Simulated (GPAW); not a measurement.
# bismuthene monolayer: simulated STM images

Aim: Tersoff-Hamann images of bismuthene monolayer at several biases.

Calculated with GPAW 26.7.0; GPAW, PAW setups; layer in a repeated cell with vacuum, relaxation of atoms and in-plane cell, in the first sound run; inputs show where later runs differ.

### 1. The structure

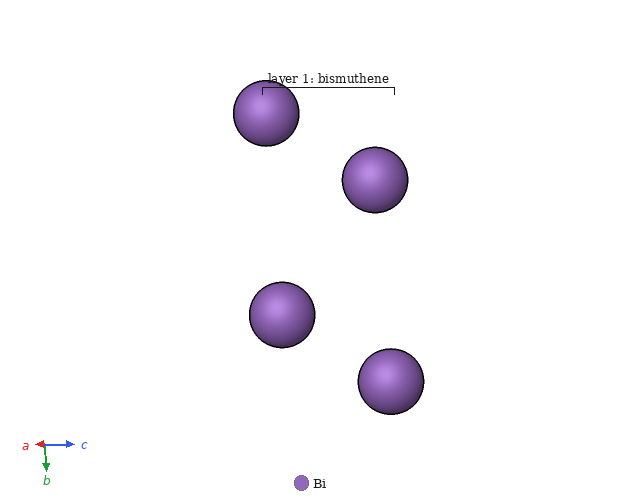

The cell as given, from the side, with the c axis across the page (bismuth purple). 1×2×1 cells are drawn.

The cell holds 2 atoms: 2 Bi. Cell: a = 4.340 Å, b = 4.340 Å, c = 17.740 Å, α = 90.0°, β = 90.0°, γ = 120.0°. Vacuum lies along c.

Structure file:

```cif
data_structure
_symmetry_space_group_name_H-M 'P 1'
_symmetry_Int_Tables_number 1
_cell_length_a 4.3400
_cell_length_b 4.3400
_cell_length_c 17.7400
_cell_angle_alpha 90.000
_cell_angle_beta 90.000
_cell_angle_gamma 120.000
_cell_volume 289.38
loop_
_atom_site_label
_atom_site_type_symbol
_atom_site_fract_x
_atom_site_fract_y
_atom_site_fract_z
_atom_site_occupancy
Bi1 Bi 0.66667 0.33333 0.45096 1
Bi2 Bi 0.33333 0.66667 0.54904 1
```

### 2. Relaxing the atoms

The atoms are relaxed first, since the surface dipole, and with it the work function, follows the positions of the outer layers.

Input file run.py:

```python
import json
import numpy as np
from ase import Atoms
from ase.filters import FrechetCellFilter
from ase.optimize import BFGS
from gpaw import GPAW, PW

slab = Atoms(
    ['Bi', 'Bi'],
    positions=[
        [2.17000, 1.25285, 8.00000],
        [-0.00000, 2.50570, 9.74000]],
    cell=[[4.34, 0.0, 0.0], [-2.17, 3.75855, 0.0], [0.0, 0.0, 17.74]],
    pbc=[True, True, True])

slab.calc = GPAW(mode=PW(600), xc='PBE', kpts={'size': (9, 9, 1), 'gamma': True},
                 occupations={'name': 'fermi-dirac', 'width': 0.05}, nbands='160%',
                 convergence={'density': 1e-05}, maxiter=200,
                 symmetry={'tolerance': 1e-3}, txt='slab.txt')
result = {}
# The in-plane cell is free; stress needs a cell that repeats along all three vectors
path = []
opt = BFGS(FrechetCellFilter(slab, mask=[1, 1, 0, 0, 0, 1]), maxstep=0.2)
opt.attach(lambda: path.append((slab.get_potential_energy(), slab.positions.tolist(), slab.get_forces().tolist())))
result['relaxed'] = bool(opt.run(fmax=0.02, steps=45))
result['path'] = path
result['cell'] = slab.cell.tolist()
print('in-plane lattice', slab.cell.cellpar().round(4)[[0, 1, 5]])
energy = slab.get_potential_energy()
fermi = slab.calc.get_fermi_level()
v = slab.calc.get_electrostatic_potential().mean((0, 1)) - fermi
n = slab.calc.get_pseudo_density().mean((0, 1))
L = slab.cell[2, 2]
z = np.arange(len(v)) * L / len(v)
low, high = slab.positions[:, 2].min(), slab.positions[:, 2].max()
below, above = np.interp([low - 5.8, high + 5.8], z, v)
slopes = [np.interp(x, z, np.gradient(v, z)) for x in (low - 5.8, high + 5.8)]
eps = np.array([[slab.calc.get_eigenvalues(k, s) for k in range(len(slab.calc.get_ibz_k_points()))]
                for s in range(slab.calc.get_number_of_spins())]) - fermi
top, bottom = eps[eps < 0].max(), eps[eps > 0].min()
dipole = slab.get_dipole_moment()[2]
print(f'energy {energy:.4f} eV, Fermi level {fermi:.4f} eV, dipole {dipole:.5f} e A')
print(f'potential 5.8 A off the faces, from the Fermi level: lower {below:.4f} eV, upper {above:.4f} eV')
print(f'slope of the potential there: lower {slopes[0]:.5f}, upper {slopes[1]:.5f} eV/A')
print(f'nearest levels on the mesh: {top:.4f} and {bottom:.4f} eV')
print('magnetic moment', round(slab.get_magnetic_moment(), 3))
result.update(energy=energy, fermi=fermi, dipole=dipole, below=below, above=above, slopes=slopes, edges=[top, bottom],
              z=z.tolist(), v=v.tolist(), n=n.tolist(), positions=slab.positions.tolist(),
              forces=slab.get_forces(apply_constraint=False).tolist(), moments=slab.get_magnetic_moments().tolist())
json.dump(result, open('result.json', 'w'))
```

On the command line:

```console
OMP_NUM_THREADS=1 OPENBLAS_NUM_THREADS=1 python run.py
```

Log:

```text
Step          Energy          fmax
BFGS:    0       -9.144531        0.101682
BFGS:    1       -9.144869        0.073815
BFGS:    2       -9.145229        0.004098
in-plane lattice [  4.3333   4.3333 120.    ]
energy -9.1452 eV, Fermi level -1.4017 eV, dipole 0.00001 e A
potential 5.8 A off the faces, from the Fermi level: lower 3.8758 eV, upper 3.8758 eV
slope of the potential there: lower -0.00005, upper 0.00005 eV/A
nearest levels on the mesh: -0.3237 and 0.2882 eV
magnetic moment 0.0
```

The job ended after 68 s (1 thread of INTEL XEON PLATINUM 8581C at 2.10GHz (Emerald Rapids), shared host; peak memory 0.36 GiB).

Numbers from this step:

```yaml
dipole_along_the_normal: 1.24e-5 e·Å
levels_nearest_the_fermi_level_on_the_mesh: -0.3237, 0.2882 eV from the Fermi level
```

Table of electrostatic potential energy of an electron (without an applied field's), less the Fermi level, planar mean by z:

```
z (Å)  electrostatic potential energy of an electron (without an applied field's), less the Fermi level, planar mean (eV)
    0                                                                                                                3.88
    1                                                                                                                3.88
    2                                                                                                                3.88
    3                                                                                                                3.88
    4                                                                                                                3.87
    5                                                                                                                3.85
    6                                                                                                                3.63
    7                                                                                                               0.902
    8                                                                                                               -13.2
    9                                                                                                               -4.61
   10                                                                                                               -10.5
   11                                                                                                                2.33
   12                                                                                                                3.75
   13                                                                                                                3.86
   14                                                                                                                3.87
   15                                                                                                                3.88
   16                                                                                                                3.88
   17                                                                                                                3.88
```

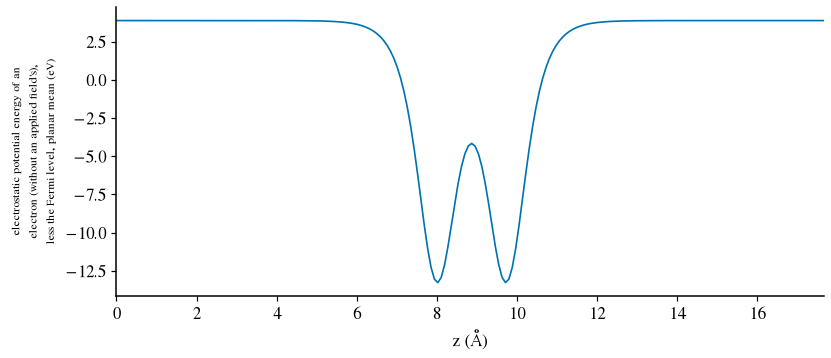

Electrostatic potential energy of an electron (without an applied field's), less the Fermi level, planar mean, plotted against z.

Pseudo valence density, planar mean against z:

```
z (Å)  pseudo valence density, planar mean (e/Å³)
    4                                      6.2e-5
    5                                      7.1e-4
    6                                     0.00852
    7                                       0.104
    8                                       0.886
    9                                       0.296
   10                                       0.648
   11                                      0.0544
   12                                     0.00434
   13                                      3.7e-4
   14                                      3.3e-5
```

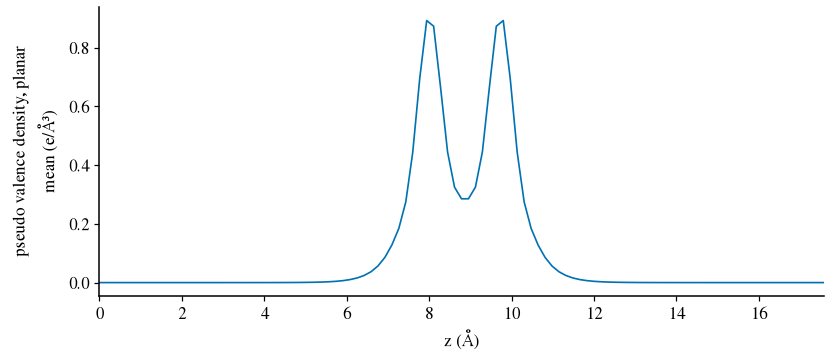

Pseudo valence density, planar mean, plotted against z.

The relaxation lowered the energy of the cell by 7.0e-4 eV (energies extrapolated to zero smearing; the optimiser's log prints free energies). The largest force left on a free atom is 0.0026 eV/Å.

### 3. The slab's potential

The work function is the vacuum plateau of the electrostatic potential less the Fermi level; a dipole layer lets the two faces have plateaus of their own.

This step: GPAW, PAW setups; slab in vacuum (GPAW 26.7.0).

Input file run.py:

```python
import json
import numpy as np
from ase import Atoms
from ase.dft.stm import STM
from gpaw import GPAW, PW

slab = Atoms(
    ['Bi', 'Bi'],
    positions=[
        [2.16664, 1.25091, 8.00000],
        [-0.00000, 2.50182, 9.72956]],
    cell=[[4.33328, -0.0, 0.0], [-2.16664, 3.75273, 0.0], [0.0, 0.0, 17.7296]],
    pbc=[True, True, False])

slab.calc = GPAW(mode=PW(400), xc='PBE', kpts={'size': (9, 9, 1), 'gamma': True},
                 occupations={'name': 'fermi-dirac', 'width': 0.05}, nbands='160%',
                 convergence={'density': 1e-05}, maxiter=200,
                 poissonsolver={'dipolelayer': 'xy'},
                 symmetry={'tolerance': 1e-3}, txt='slab.txt')
result = {}
energy = slab.get_potential_energy()
fermi = slab.calc.get_fermi_level()
v = slab.calc.get_electrostatic_potential().mean((0, 1)) - fermi
n = slab.calc.get_pseudo_density().mean((0, 1))
L = slab.cell[2, 2]
z = np.arange(len(v)) * L / len(v)
low, high = slab.positions[:, 2].min(), slab.positions[:, 2].max()
below, above = np.interp([low - 5.8, high + 5.8], z, v)
slopes = [np.interp(x, z, np.gradient(v, z)) for x in (low - 5.8, high + 5.8)]
eps = np.array([[slab.calc.get_eigenvalues(k, s) for k in range(len(slab.calc.get_ibz_k_points()))]
                for s in range(slab.calc.get_number_of_spins())]) - fermi
top, bottom = eps[eps < 0].max(), eps[eps > 0].min()
dipole = slab.get_dipole_moment()[2]
print(f'energy {energy:.4f} eV, Fermi level {fermi:.4f} eV, dipole {dipole:.5f} e A')
print(f'potential 5.8 A off the faces, from the Fermi level: lower {below:.4f} eV, upper {above:.4f} eV')
print(f'slope of the potential there: lower {slopes[0]:.5f}, upper {slopes[1]:.5f} eV/A')
print(f'nearest levels on the mesh: {top:.4f} and {bottom:.4f} eV')
print('magnetic moment', round(slab.get_magnetic_moment(), 3))
result.update(energy=energy, fermi=fermi, dipole=dipole, below=below, above=above, slopes=slopes, edges=[top, bottom],
              z=z.tolist(), v=v.tolist(), n=n.tolist(), positions=slab.positions.tolist(),
              forces=slab.get_forces(apply_constraint=False).tolist(), moments=slab.get_magnetic_moments().tolist())

# Images need the states of the whole zone, up to time reversal
slab.calc = slab.calc.fixed_density(symmetry={'point_group': False}, txt='states.txt', nbands='250%',
                                    convergence={'bands': 'CBM+1.8'})
stm = STM(slab)
result['stm'] = []
for bias in [-2.0, -1.0, 1.5]:
    height = high + 3.5
    current = stm.get_averaged_current(bias, height)
    x, y, h = stm.scan(bias, current)
    i, f = divmod(height / L * stm.ldos.shape[2], 1)
    I = abs((1 - f) * stm.ldos[:, :, int(i)] + f * stm.ldos[:, :, int(i) + 1])
    print(f'bias {bias} V: mean current at 3.5 A {current:.4e}, corrugation {np.ptp(h):.4f} A')
    result['stm'].append(dict(bias=bias, current=current, h=(h - high).tolist(), I=I.tolist()))
json.dump(result, open('result.json', 'w'))
```

Log:

```text
energy -9.0549 eV, Fermi level -1.3997 eV, dipole -0.00029 e A
potential 5.8 A off the faces, from the Fermi level: lower 3.8739 eV, upper 3.8773 eV
slope of the potential there: lower -0.00007, upper 0.00007 eV/A
nearest levels on the mesh: -0.3227 and 0.2872 eV
magnetic moment 0.0
bias -2.0 V: mean current at 3.5 A 8.3052e-05, corrugation 0.6190 A
bias -1.0 V: mean current at 3.5 A 1.1976e-05, corrugation 0.4145 A
bias 1.5 V: mean current at 3.5 A 2.3146e-04, corrugation 0.1763 A
```

Wall time 48 s (1 thread); peak memory 0.4 GiB.

This step gave:

| Property | Result |
| --- | --- |
| dipole along the normal | -2.94e-4 e·Å |
| levels nearest the Fermi level on the mesh | -0.3227, 0.2872 eV from the Fermi level |
| upper work function | 3.877 eV |
| lower work function | 3.874 eV |
| corrugation -2 | 0.6190 Å |
| corrugation -1 | 0.4145 Å |
| corrugation 1.5 | 0.1763 Å |

Table of electrostatic potential energy of an electron (without an applied field's), less the Fermi level, planar mean by z:

```
z (Å)  electrostatic potential energy of an electron (without an applied field's), less the Fermi level, planar mean (eV)
    0                                                                                                                3.88
    1                                                                                                                3.87
    2                                                                                                                3.87
    3                                                                                                                3.87
    4                                                                                                                3.87
    5                                                                                                                3.85
    6                                                                                                                3.63
    7                                                                                                               0.845
    8                                                                                                               -13.2
    9                                                                                                               -4.65
   10                                                                                                               -10.4
   11                                                                                                                2.34
   12                                                                                                                3.75
   13                                                                                                                3.87
   14                                                                                                                3.88
   15                                                                                                                3.88
   16                                                                                                                3.88
   17                                                                                                                3.88
```

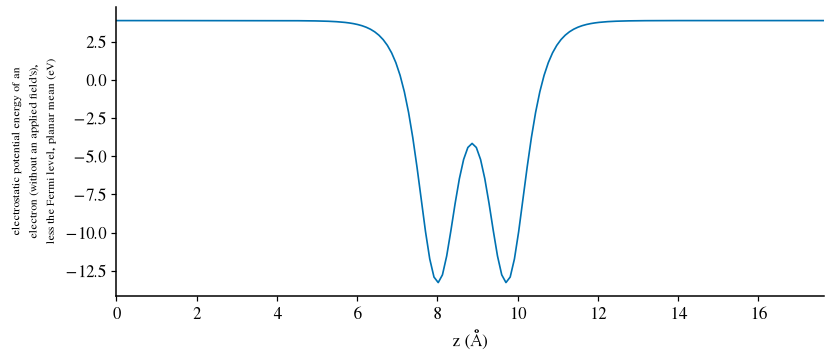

Electrostatic potential energy of an electron (without an applied field's), less the Fermi level, planar mean against z.

The pseudo valence density, planar mean by z:

```
z (Å)  pseudo valence density, planar mean (e/Å³)
    4                                      6.2e-5
    5                                      7.2e-4
    6                                     0.00874
    7                                       0.105
    8                                       0.899
    9                                       0.300
   10                                       0.639
   11                                      0.0539
   12                                     0.00436
   13                                      3.7e-4
   14                                      3.3e-5
```

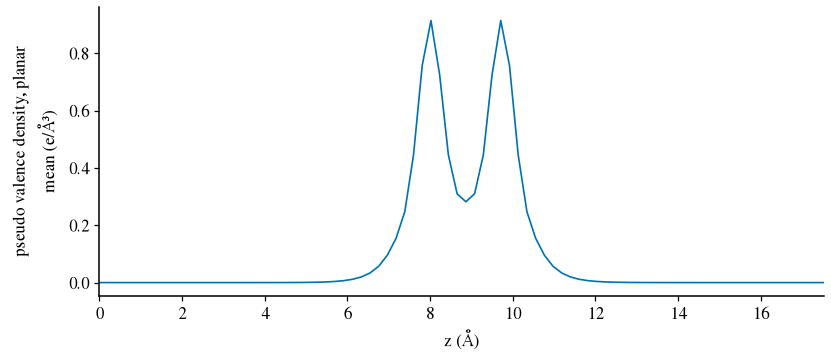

Pseudo valence density, planar mean, plotted against z.

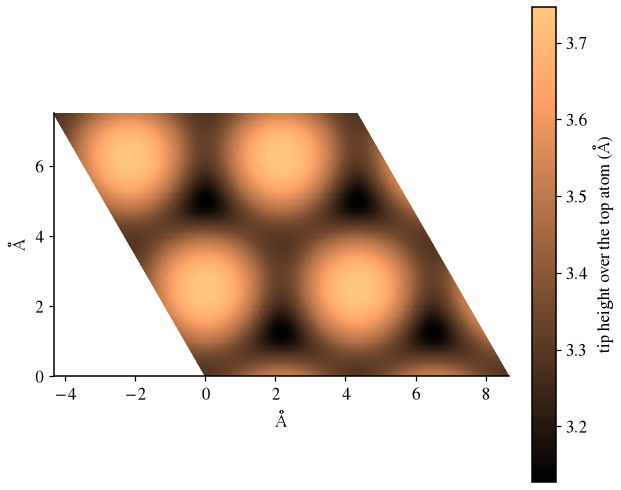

Tip height over the top atom over a1 and a2. Sample bias -2 V, constant current at the mean current 3.5 Å over the top atom. The cell is repeated, with its origin at the lower left corner.

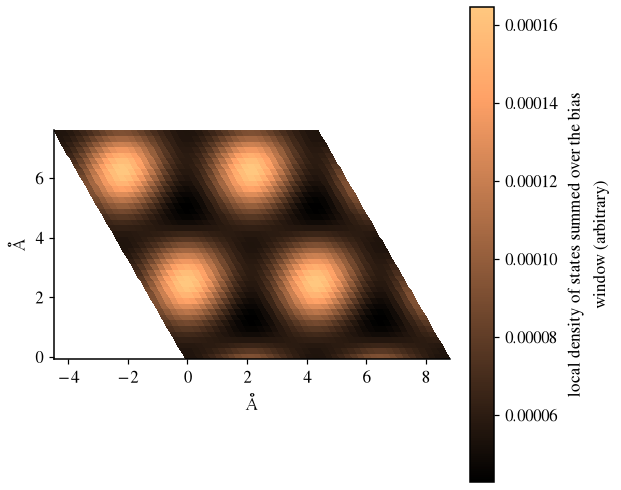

Local density of states summed over the bias window over a1 and a2. Sample bias -2 V, constant height 3.5 Å over the top atom. The cell is repeated, with its origin at the lower left corner.

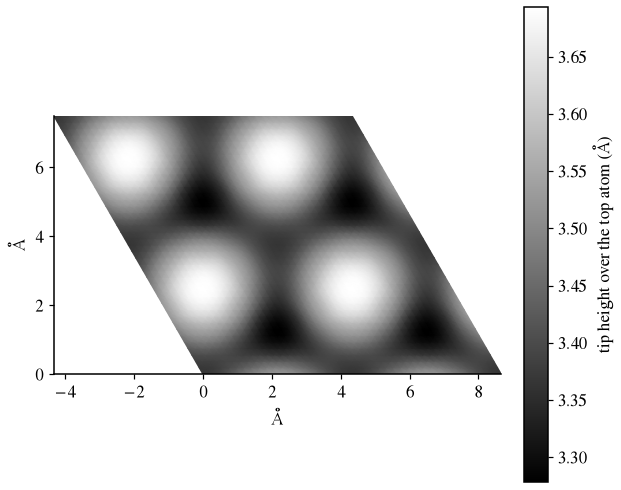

Tip height over the top atom over a1 and a2. Sample bias -1 V, constant current at the mean current 3.5 Å over the top atom. The cell is repeated, with its origin at the lower left corner.

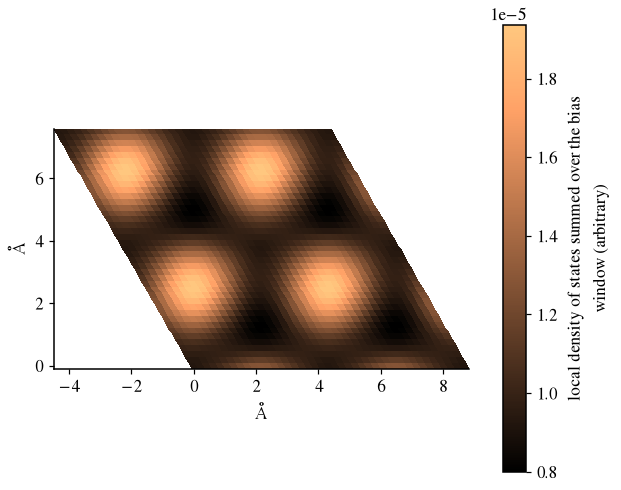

Local density of states summed over the bias window over a1 and a2. Sample bias -1 V, constant height 3.5 Å over the top atom. The cell is repeated, with its origin at the lower left corner.

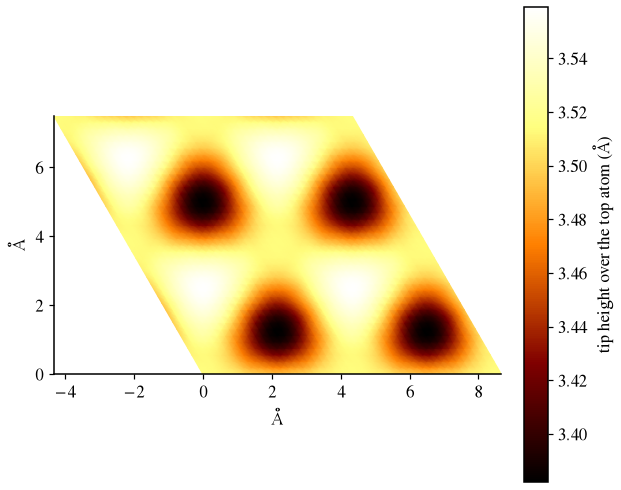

Tip height over the top atom over a1 and a2. Sample bias 1.5 V, constant current at the mean current 3.5 Å over the top atom. The cell is repeated, with its origin at the lower left corner.

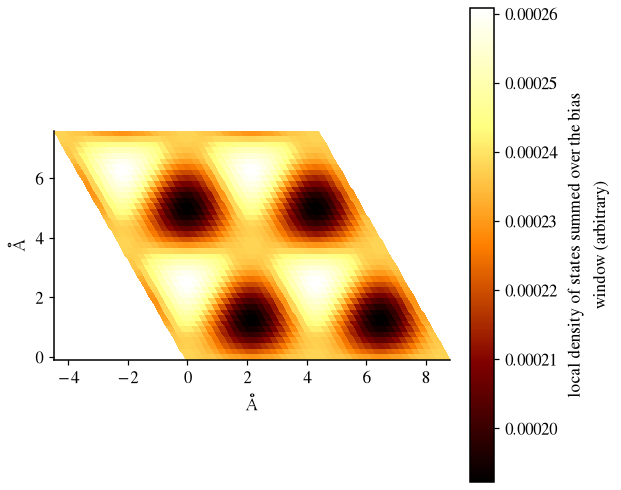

Local density of states summed over the bias window over a1 and a2. Sample bias 1.5 V, constant height 3.5 Å over the top atom. The cell is repeated, with its origin at the lower left corner.

The potential is flat to 7.5e-5 eV/Å where it is read, so the vacuum is wide enough.

### 4. A changed run

One more run, with changed settings.

run.py, as its differences from that of step 3:

```diff
@@ -3,4 +3,3 @@
 from ase import Atoms
-from ase.dft.stm import STM
-from gpaw import GPAW, PW
+from gpaw import GPAW
 
@@ -14,5 +13,5 @@
 
-slab.calc = GPAW(mode=PW(400), xc='PBE', kpts={'size': (9, 9, 1), 'gamma': True},
+slab.calc = GPAW(mode='fd', h=0.4, xc='PBE', kpts={'size': (9, 9, 1), 'gamma': True},
                  occupations={'name': 'fermi-dirac', 'width': 0.05}, nbands='160%',
-                 convergence={'density': 1e-05}, maxiter=200,
+                 convergence={'density': 1e-05}, maxiter=50,
                  poissonsolver={'dipolelayer': 'xy'},
@@ -41,16 +40,2 @@
               forces=slab.get_forces(apply_constraint=False).tolist(), moments=slab.get_magnetic_moments().tolist())
-
-# Images need the states of the whole zone, up to time reversal
-slab.calc = slab.calc.fixed_density(symmetry={'point_group': False}, txt='states.txt', nbands='250%',
-                                    convergence={'bands': 'CBM+1.8'})
-stm = STM(slab)
-result['stm'] = []
-for bias in [-2.0, -1.0, 1.5]:
-    height = high + 3.5
-    current = stm.get_averaged_current(bias, height)
-    x, y, h = stm.scan(bias, current)
-    i, f = divmod(height / L * stm.ldos.shape[2], 1)
-    I = abs((1 - f) * stm.ldos[:, :, int(i)] + f * stm.ldos[:, :, int(i) + 1])
-    print(f'bias {bias} V: mean current at 3.5 A {current:.4e}, corrugation {np.ptp(h):.4f} A')
-    result['stm'].append(dict(bias=bias, current=current, h=(h - high).tolist(), I=I.tolist()))
 json.dump(result, open('result.json', 'w'))
```

Log:

```text
energy -17.0960 eV, Fermi level -3.8804 eV, dipole -0.00030 e A
potential 5.8 A off the faces, from the Fermi level: lower 3.8787 eV, upper 3.8821 eV
slope of the potential there: lower -0.00006, upper 0.00006 eV/A
nearest levels on the mesh: -0.4621 and 0.4554 eV
magnetic moment 0.0
```

The job ended after 8.2 s (1 thread; peak memory 0.14 GiB).

The run finished. A setting was moved off its sound value on purpose, so it serves as a test and not as the result.

The fault put into the input: a grid far too coarse (mode = "fd" and h = 0.4).

Side by side:

```
                quantity  this run  sound run  difference
upper work function (eV)    3.8821     3.8773     0.00478
lower work function (eV)    3.8787     3.8739     0.00480
```

### 5. What came out

- work function, both faces: 3.88 eV
- dipole along the normal: -2.9e-4 e Å
- corrugation at -2 V: 0.619 Å
- corrugation at -1 V: 0.415 Å
- corrugation at 1.5 V: 0.176 Å

**Reading.** The corrugation at constant current is largest at -2 V, where the tip height varies by 0.62 Å over the cell. Negative sample bias images filled states, positive bias empty ones. The images are of Tersoff-Hamann type: an s-wave tip, no tip-sample forces, heights closer than in a microscope. The small printed dipole stands for a step of 3.3 meV from the lower to the upper face, and the probes find 3.5 meV; values this small are near the numerical noise of both. The slab is only 1.7 Å thick between its outer nuclei, so the values belong to this film more than to the surface of the bulk metal. The layer's cell and atoms come from the relaxation; spin-orbit coupling and temperature are left out.

[Logs are printed without paths, hosts, clocks, repeated set-up lines and the standing remarks that a program may print on its own settings, such as how far it seeks lower states.]

[Hosts, paths, dates, database ids (printed as entryN), source tags and the programs' standing remarks are cut or masked in the printed files.]
